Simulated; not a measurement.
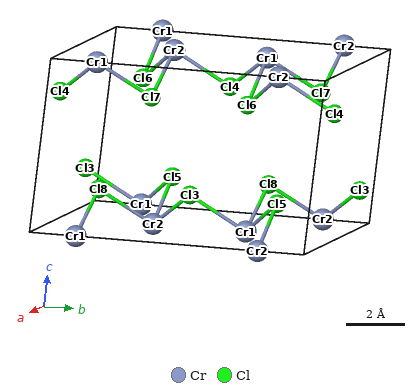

Fig. 1: The structure (ball-and-stick view of the cell 2 times as large as that of the calculation, set on its symmetry axes, seen slightly off an axis; atoms are numbered from 1 in the order of the input).

Single-point calculation, with input and output: CrCl3

System: CrCl3 (C2/m, 8 atoms in the cell).
Method: DFT, PBE, dispersion d3bj, plane waves, PAW, Ueff = 3.7 eV on Cr d, spin-polarised.

Figures and captions count atoms from 1; the log counts them from 0 in places.

Input:
```yaml
crystal:
  lattice:
    - [2.98, -5.1593, 0.0]
    - [2.98, 5.1593, 0.0]
    - [-1.94481112, 0.0, 5.79897048]
  atoms:
    - { symbol: Cr, position: [0.8312, 0.1688, 0.0], spin: 3.0 }
    - { symbol: Cr, position: [0.1688, 0.8312, 0.0], spin: 3.0 }
    - { symbol: Cl, position: [0.2187, 0.2187, 0.228] }
    - { symbol: Cl, position: [0.7813, 0.7813, 0.772] }
    - { symbol: Cl, position: [0.9247, 0.5747, 0.2259] }
    - { symbol: Cl, position: [0.0753, 0.4253, 0.7741] }
    - { symbol: Cl, position: [0.4253, 0.0753, 0.7741] }
    - { symbol: Cl, position: [0.5747, 0.9247, 0.2259] }
basis:
  ecutwfc: 300
  ecutrho_ratio: 4
kpoints:
  mp_grid: { grid: [4, 4, 4] }
hamiltonian:
  xc: pbe
  hubbard: { sites: [{ species: Cr, l: d, u_eff: 3.7 }] }
  dispersion: d3bj
scf:
  occupations: { method: gaussian, width: 0.05 }
  lower_state_search: "off"
output:
  forces: true
  stress: true
  eigenvalues: true
  populations: true
  hubbard: { sites: [{ species: Cr, l: d }] }
magnetization:
  spin_polarized: true
checkpoint:
  read: start.run
  write: ck
  compress: false
  write_wavefunctions: false
  write_every: 100000
```

Launch command:
```bash
dft run input.yaml --threads 4 --pin off --max-ram 10240MiB --backend cpu --events-out ev --progress --plain --runs-dir out
```

What the program printed:
```
Warning: basis.ecutwfc = 300 eV is below the records' recommended 420 eV, and the density's cutoff is lower with it unless basis.ecutrho_ratio is high enough to keep the records' density cutoff: compare with a run at a higher cutoff
Warning: basis.ecutrho_ratio = 4 (ecutrho = 1200 eV) is below the records' recommended 1680 eV
Cr: projections on atomic orbitals take those of the free atom [Ne] 3s2 3p6 3d5 4s1, of charge +0.00 (hamiltonian.pseudopotentials.projection_atoms); the dataset's partial waves leave at most 7.0e-7 of an orbital's norm unspanned inside its sphere
Cl: projections on atomic orbitals take those of the free atom [Ne] 3s2 3p5, of charge +0.00 (hamiltonian.pseudopotentials.projection_atoms); the dataset's partial waves leave at most 2.1e-7 of an orbital's norm unspanned inside its sphere
Engine: dft, x86_64-unknown-linux-gnu
Pseudopotentials: kind: paw
Pseudopotential: Cr, paw, valence charge 14, recommended cutoff 420 eV (normal), Cr.paw
Pseudopotential: Cl, paw, valence charge 7, recommended cutoff 420 eV (normal), Cl.paw
Functional definition: PBE
  parameter kappa = 0.804
  parameter beta = 0.06672455060314922
  exchange = pbe_x(kappa = kappa, mu = beta*pi^2/3)
  correlation = pbe_c(beta = beta)
Crystal: 8 atoms, lattice volume = 178.315 Å³
Basis set: ecut = 300 eV, 2095 PW (Γ), exchange–correlation on 72×72×72 points (8 copies of the dense FFT grid, shifted against one another)
Bands: 46, of which v1, the nominal top of the filled ones, is band 35 counted from 1 (34 counted from 0)
Symmetry: 4 space group operations
Space group: C2/m (ITA 12), of the structure as read, at distance tolerance 5.6e-5 Å
Magnetic group: BNS 12.58 (UNI 65), of the structure as read, at distance tolerance 5.6e-5 Å
k-points: 24 of 64
Non-local potential: Cr, projectors of the file, l = 0: 3, l = 1: 2, l = 2: 3, l = 3: 1
Non-local potential: Cl, projectors of the file, l = 0: 2, l = 1: 2, l = 2: 2
PAW form: soft (Blöchl's): semilocal exchange-correlation on the pseudo side does not see the compensation charge
PAW one-centre angular grid: Cr, 590 points (default); XC on 64 Gauss nodes
PAW one-centre angular grid: Cl, 110 points (default); XC on 64 Gauss nodes
Initial density: read from a saved state, or passed on in memory by an earlier SCF of this step, an earlier step, the calling program or the single point that the run made first
Starting moments: Σ|m| = 6 μB on 2 of 8 sites; this step starts from the density that it was given
Initial wavefunctions: pseudopotential atomic-orbital guess
Functional: x = pbe(κ = 0.804, μ = 0.2195149727645171), c = pbe(β = 0.06672455060314922)
iter 1 solved again at ethr=3.62e-7 eV; its pass at ethr=3.10e-3 eV (dr2=2.53e-4 eV) is discarded
SCF iter   1: F=—  HF=-13238.675403 eV  |F-HF|=—  |Δ(HF+E_count)|=         —  Δρ=4.16e-5 (↑4.16e-5 ↓1.69e-5)  dr2=2.82e-6  dr2_m=3.70e-7  M=6.000 μB ∫|m|=7.056 μB  β_m=0.30  ethr=3.62e-7  ⟨swp⟩=3.0  Hψ=15373  notcnv=0
preconditioner: auto → Resta (q_TF=auto, 2.335 Å⁻¹)  ε∞=4.9  [insulator: Δε(μ)=2.347 eV  Ē_g=10.410 eV  σ=0.050 eV  W_gap=1.00  n_scr=38 (ndim 8)  ℏωp=20.4 eV  f_vac=0.084  D(μ)=0.00/eV (n_scr^D=0)  ε∞_Penn≈4.9]
spin=Collinear: Resta preconditioning applied to the charge; magnetization (m = ρ↑ − ρ↓) channel mixes plain (no charge-response kernel on spin).
SCF iter   2: F=—  HF=-13238.675401 eV  |F-HF|=—  |Δ(HF+E_count)|=   1.69e-6  Δρ=2.03e-5 (↑2.03e-5 ↓1.10e-5)  dr2=1.35e-6  dr2_m=8.72e-8  M=6.000 μB ∫|m|=7.055 μB  β_m=0.41  ethr=4.03e-9  ⟨swp⟩=2.0  Hψ=3662  notcnv=0
SCF iter   3: F=—  HF=-13238.675401 eV  |F-HF|=—  |Δ(HF+E_count)|=   5.46e-7  Δρ=1.42e-5 (↑1.42e-5 ↓7.57e-6)  dr2=7.02e-7  dr2_m=3.93e-8  M=6.000 μB ∫|m|=7.055 μB  β_m=0.71  ethr=1.92e-9  ⟨swp⟩=1.5  Hψ=2622  notcnv=0
SCF iter   4: F=-13238.675402 eV  HF=-13238.675402 eV  |F-HF|=1.26e-8  |Δ(HF+E_count)|=   2.83e-7  Δρ=2.19e-6 (↑2.19e-6 ↓1.56e-6)  dr2=2.59e-8  dr2_m=1.29e-9  M=6.000 μB ∫|m|=7.055 μB  ethr=1.43e-10  ⟨swp⟩=5.4  Hψ=8801  notcnv=0
WARN: dispersion: an atom stands within reach of a switch of its C6 between two reference coordination numbers of its element: through that C6 alone, e_disp changes by 0.025 eV or more while the distances to its neighbours run over a stretch of 0.05 Å that contains this geometry (sites counted from 0 in the run's list of atoms or, in a supercell that it derives, in that cell's: here a list of 8) — site 0 (Cr): coordination number 6.045 (about 5.89 to 6.20 with every neighbour 0.05 Å farther or nearer), switch near 6.223 between the references 1.827 (weight 1.00) and 10.619 (weight 0.00), e_disp changing by some 0.03 eV; site 1 (Cr): coordination number 6.045 (about 5.89 to 6.20 with every neighbour 0.05 Å farther or nearer), switch near 6.223 between the references 1.827 (weight 1.00) and 10.619 (weight 0.00), e_disp changing by some 0.03 eV; some 0.05 eV in sum. This is how the published method behaves, and the energy and the forces stay consistent. Where you compare this geometry's total energy with another's, compare their components.e_disp too, and, where the geometries are yours to choose, keep both on one side of the switch, which a site's coordination number tells: a relaxation that ends in reach of it can search the other side under relax.adjacent_minimum: search, except where no move that the cell, the constraints and the symmetry allow carries the atom there
SCF 1 converged in 4 iterations: F = -13238.675402 eV  dr2 = 2.59e-8
  greatest PAW one-centre occupation: 1.000 electrons in one spin orbital (limit 2), on the Cr atom at site 1 (counted from 0), in its partial waves of l = 0
```

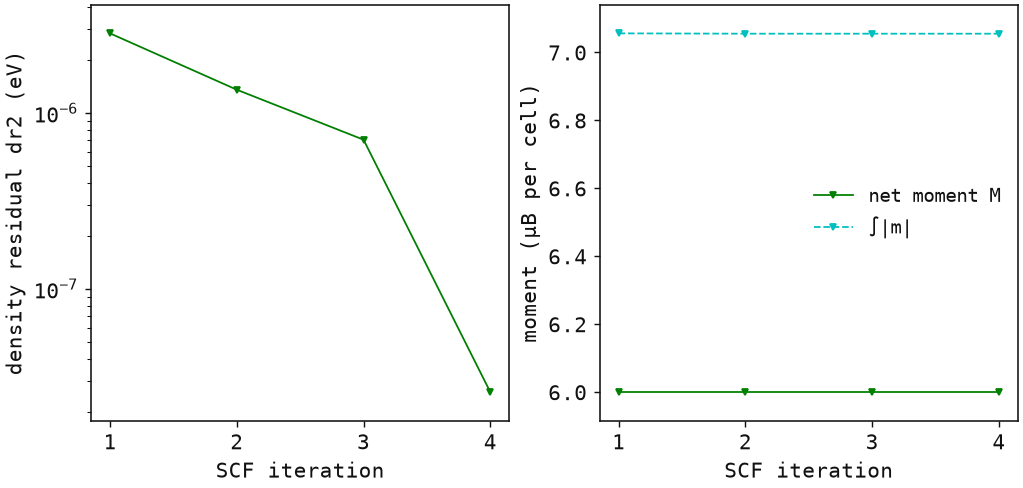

Fig. 2: Convergence of the self-consistent field: density residual dr2 and magnetic moment against the SCF iteration. The residual falls at every step. The net moment stays at 6.0 μB per cell.

```
SCF converged after 4 iterations
Magnetization: 6.0000 μB (38.0000 up, 32.0000 down)
Absolute magnetization: 7.0510 μB (∫|ρ↑−ρ↓|, with the PAW one-centre terms)
Spin contamination: 0.1610 ħ² per cell (⟨S²⟩ above its minimum at these occupations)
Per-site moments (μB) at R_I (Å): [(2.798298123557305, 0.9598053356226296), (2.7982981235573052, 0.9598053356226296), (-0.06285476079274348, 0.9692940558516194), (-0.06285476079274295, 0.9692940558516194), (-0.057995443771810255, 0.9598053356226296), (-0.05799544377181029, 0.9598053356226296), (-0.05799544377181042, 0.9598053356226296), (-0.05799544377181052, 0.9598053356226296)]
Free energy (F): -13238.675402 eV
Harris-Foulkes:  -13238.675402 eV  (|F-HF|=1.26e-8)
Internal energy: -13238.675402 eV  (E = F + TS)
E sigma→0 (E₀):  -13238.675402 eV
Fermi energy:    4.600195 eV
--- Per-component energies (eV) ---
  E_band       = -806.667307
  E_kinetic    = 1649.371075
  E_local      = -6850.324805  (includes V_loc(G=0)·N_el)
  E_nonlocal   = 338.361862
  E_hartree    = 2810.999047
  E_xc         = -919.613042
  E_vxc        = -1084.996773  (∫ρ·V_xc dr)
  E_hubbard    = 4.028437  (on-site DFT+U / exact-exchange correction)
  E_vhub       = -8.653109  (the Hubbard potential's part of the band-sum identity)
  E_paw        = -6353.084047  (= ΣΔE_a)
  E_vpaw       = -472.419800  (= ΣTr[D̂ρ^β])
  E_aug_tail   = 0.006529  (compensation charges beyond the density's cutoff)
  E_ewald      = -3916.400403
  E_disp       = -2.020055  (pairwise vdW)
  E_smearing   = -0.000000  (= −TS)
  E_closure    = -0.000000  (closes the sum)
  Σ components = -13238.675402   (vs F -13238.675402, Δ=0.00e0)
--- Forces (eV/Å), atoms counted from 1 ---
  atom   1  Cr     0.00000000    -0.31768786     0.00000000
  atom   2  Cr    -0.00000000     0.31768786     0.00000000
  atom   3  Cl     0.19195375     0.00000000     0.35012645
  atom   4  Cl    -0.19195375    -0.00000000    -0.35012645
  atom   5  Cl    -0.09764620     0.15882321     0.40202922
  atom   6  Cl     0.09764620    -0.15882321    -0.40202922
  atom   7  Cl     0.09764620     0.15882321    -0.40202922
  atom   8  Cl    -0.09764620    -0.15882321     0.40202922
  max |Σ_I F_I| component: 5.55e-17 eV/Å
--- Stress (GPa, compression-positive) ---
        2.568761      -0.000000       0.014608
       -0.000000       2.001514      -0.000000
        0.014596       0.000000       2.430262
  P = ⅓ Tr σ = 2.3335 GPa (23.335 kbar)
--- Band table (eV; the first three rows and the last of 48) ---
  k-point 0 ↑: bands = ["-69.0744", "-69.0727", "-40.3825", "-40.3790", "-40.3710", "-40.3651", "-40.3647", "-40.3645", "-11.2695", "-10.1886", "-10.1279", "-10.0645", "-10.0380", "-9.9612", "-1.4111", "-1.1093", "-0.7494", "-0.7025", "-0.6149", "-0.5887", "0.3479", "0.4347", "0.5269", "0.6940", "1.0338", "1.0401", "1.3221", "1.7805", "1.8229", "2.0270", "2.3306", "2.4844", "2.4979", "2.9041", "3.0337", "3.0961", "3.2708", "3.2764", "5.9050", "5.9721", "6.1416", "6.2070", "10.3020", "11.3905", "12.0257", "12.8548"]
  k-point 1 ↑: bands = ["-69.0745", "-69.0727", "-40.3830", "-40.3800", "-40.3712", "-40.3664", "-40.3655", "-40.3653", "-11.2115", "-10.2752", "-10.1269", "-10.0672", "-10.0392", "-9.9580", "-1.1666", "-1.1097", "-0.7641", "-0.7280", "-0.5987", "-0.5849", "0.3751", "0.4147", "0.4920", "0.6909", "1.0874", "1.1097", "1.3148", "1.7091", "1.7443", "2.0584", "2.3008", "2.3473", "2.4353", "2.8876", "2.9752", "2.9906", "3.2374", "3.2608", "5.9180", "5.9554", "6.1899", "6.2085", "10.9282", "11.5056", "11.9635", "12.9140"]
  k-point 2 ↑: bands = ["-69.0747", "-69.0727", "-40.3842", "-40.3798", "-40.3722", "-40.3667", "-40.3666", "-40.3665", "-11.1425", "-10.3717", "-10.1257", "-10.0698", "-10.0408", "-9.9548", "-1.0963", "-0.8727", "-0.8046", "-0.6714", "-0.6500", "-0.5999", "0.3577", "0.3969", "0.5835", "0.7745", "1.0403", "1.0598", "1.3132", "1.7520", "1.7550", "1.7878", "2.1002", "2.3505", "2.4487", "2.7944", "2.9233", "3.0746", "3.1862", "3.2452", "5.8866", "5.9988", "6.1900", "6.2045", "11.5663", "11.8613", "12.0603", "12.9117"]
  k-point 23 ↓: bands = ["-65.9258", "-65.9250", "-37.2955", "-37.2870", "-37.2801", "-37.2739", "-37.2629", "-37.2622", "-10.7921", "-10.5077", "-10.2476", "-10.2464", "-10.1049", "-10.0872", "-0.5453", "-0.0012", "0.0502", "0.1993", "0.3746", "0.7083", "1.0373", "1.2103", "1.3166", "1.3188", "1.7169", "1.8123", "2.0806", "2.2017", "2.3785", "2.6513", "2.8465", "2.8545", "7.4526", "7.4949", "7.5907", "7.6865", "7.7050", "7.7912", "7.8762", "8.1445", "8.1732", "8.2930", "12.6003", "12.6559", "12.7356", "13.1385"]
Occupation matrices written to [file]
--- Löwdin populations: 8 sites ---
  site symbol       q [e]    m [muB]
     0     Cr     12.9693     3.1413
     1     Cr     12.9693     3.1413
     2     Cl      7.2870    -0.0699
     3     Cl      7.2870    -0.0699
     4     Cl      7.2749    -0.0638
     5     Cl      7.2749    -0.0638
     6     Cl      7.2749    -0.0638
     7     Cl      7.2749    -0.0638
  spilling = 0.005539 (of n_electrons = 70.000000)
--- Occupation matrices: 2 shells (run DFT+U table (all-electron-ortho-atomic); ε = 7.55e-3) ---
  Cr0 d_3D: site group C2 (2)
  Cr0 d_3D up     Tr n = 3.8140  λ = 0.424 0.425 0.988 0.989 0.989  [2× yz 0.33 (Eg 1.00) A(0.50) | 3× z2 0.33 (T2g 1.00) A(0.67)]
  Cr0 d_3D dn     Tr n = 0.7022  λ = 0.066 0.071 0.072 0.246 0.247  [3× z2 0.33 (T2g 1.00) A(0.67) | 2× yz 0.33 (Eg 1.00) A(0.50)]
  Cr1 d_3D: site group C2 (2)
  Cr1 d_3D up     Tr n = 3.8140  λ = 0.424 0.425 0.988 0.989 0.989  [2× yz 0.33 (Eg 1.00) A(0.50) | 3× z2 0.33 (T2g 1.00) A(0.67)]
  Cr1 d_3D dn     Tr n = 0.7022  λ = 0.066 0.071 0.072 0.246 0.247  [3× z2 0.33 (T2g 1.00) A(0.67) | 2× yz 0.33 (Eg 1.00) A(0.50)]
  Tr n, λ and their labels are of the run-group-symmetrised matrices; stabiliser: 4 of 8 elements of G0×{1,Θ} (closed), max defect 1.4e-15 at τ = 1.6e-3
```

File populations.tsv:
```
# site	symbol	l	j	q_up	q_dn
# orbitals = lowdin
# n_electrons = 70.000000
# spilling = 0.005539
# projection_atom_Cr: [Ne] 3s2 3p6 3d5 4s1
# projection_atom_Cl: [Ne] 3s2 3p5
0	Cr	0_3S	-	0.997845	0.998034
0	Cr	0_4S	-	0.251433	0.219365
0	Cr	1_3P	-	2.998184	2.998675
0	Cr	2_3D	-	3.807838	0.697914
1	Cr	0_3S	-	0.997845	0.998034
1	Cr	0_4S	-	0.251433	0.219365
1	Cr	1_3P	-	2.998184	2.998675
1	Cr	2_3D	-	3.807838	0.697914
2	Cl	0_3S	-	0.948859	0.947582
2	Cl	1_3P	-	2.659708	2.730836
3	Cl	0_3S	-	0.948859	0.947582
3	Cl	1_3P	-	2.659708	2.730836
4	Cl	0_3S	-	0.947608	0.946200
4	Cl	1_3P	-	2.657964	2.723156
5	Cl	0_3S	-	0.947608	0.946200
5	Cl	1_3P	-	2.657964	2.723156
6	Cl	0_3S	-	0.947608	0.946200
6	Cl	1_3P	-	2.657964	2.723156
7	Cl	0_3S	-	0.947608	0.946200
7	Cl	1_3P	-	2.657964	2.723156
```

Key numbers:

```json
{"quantity": "outcome", "value": "converged"}
{"quantity": "space group (tolerance 0.01 Å)", "value": "C2/m (12)"}
{"quantity": "electrons treated", "value": "70"}
{"quantity": "free energy", "value": "−13238.6754 eV"}
{"quantity": "Fermi energy", "value": "4.600 eV"}
{"quantity": "gap on the k-point mesh", "value": "2.35 eV"}
{"quantity": "net moment of the cell", "value": "6.00 μB"}
{"quantity": "integrated absolute moment", "value": "7.05 μB"}
{"quantity": "pressure", "value": "2.33 GPa"}
{"quantity": "largest force (length of the vector)", "value": "0.443 eV/Å"}
{"quantity": "hardware", "value": "4 threads of Intel Xeon @ 2.50GHz (Skylake/Cascade Lake), 12 GiB of memory available, shared host"}
{"quantity": "wall time", "value": "11 s (CPU time 27 s)"}
{"quantity": "peak memory", "value": "0.65 GiB"}
```

Notes:

These settings are looser than, or depart from, a standard set-up, so the numbers are not reference values for this system. The k-point mesh is coarse (a preliminary or cheap run), so energies and forces are approximate. Notes on the run: the cutoff is below the recommended one; the state was not tested for a lower one.
